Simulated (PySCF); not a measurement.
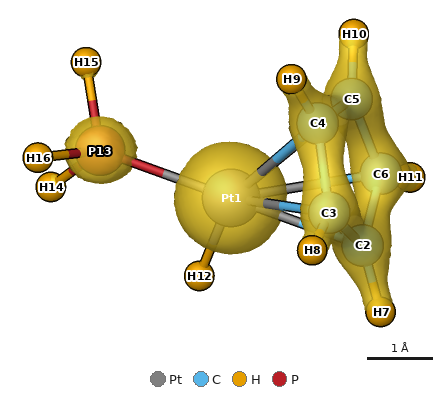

C₅H₉PPt (PtCpH(PH3)). Isosurface of the electron density at 1.5 e/Å³ (yellow), seen at a tilt.

Geometry: PBE0-D3(BJ)/def2-SVP; core potentials replace the inner electrons of Pt.

Computed with B3LYP/def2-SVPD, SCF density, gas phase, scalar-relativistic core potentials on the heavy atoms in PySCF.

```xyz
16

Pt    0.1937   -0.0123   -0.7029
C     1.6839   -0.2010    0.9772
C     0.7133   -1.2012    1.2967
C    -0.5021   -0.5287    1.5563
C    -0.2592    0.8893    1.5324
C     1.0886    1.0969    1.1999
H     2.7346   -0.3817    0.7546
H     0.8676   -2.2782    1.2782
H    -1.4513   -1.0025    1.8049
H    -0.9985    1.6644    1.7290
H     1.5937    2.0557    1.0999
H     1.1668    0.0533   -1.9184
P    -1.3485   -0.0384   -2.2610
H    -1.0044    0.3910   -3.5669
H    -2.5378    0.7273   -2.0980
H    -1.9746   -1.2680   -2.6154
```

What does this surface tell about the bonding?

Answer. At this value the surface falls into seven separate pieces. It bridges the sampled C–C (1.40 Å) and C–H (1.09 Å) contacts, where the density stays above the isovalue. It is pinched off along the sampled P–Pt (2.19 Å) and C–Pt (2.25 Å) contacts. On the grid the lowest density along these lines, outside the cores, is 2 e/Å³ (C–C, 1.40 Å), 0.88 e/Å³ (P–Pt, 2.19 Å), 0.54 e/Å³ (C–Pt, 2.25 Å) and 1.9 e/Å³ (C–H, 1.09 Å).

Run time: the TDDFT B3LYP/def2-SVPD run behind this (16 atoms in its input) needed 5.1 min of wall time on one thread of Intel Xeon at 2.5 GHz, with a peak memory of 1.1 GiB. The host was shared, so the time is rough.
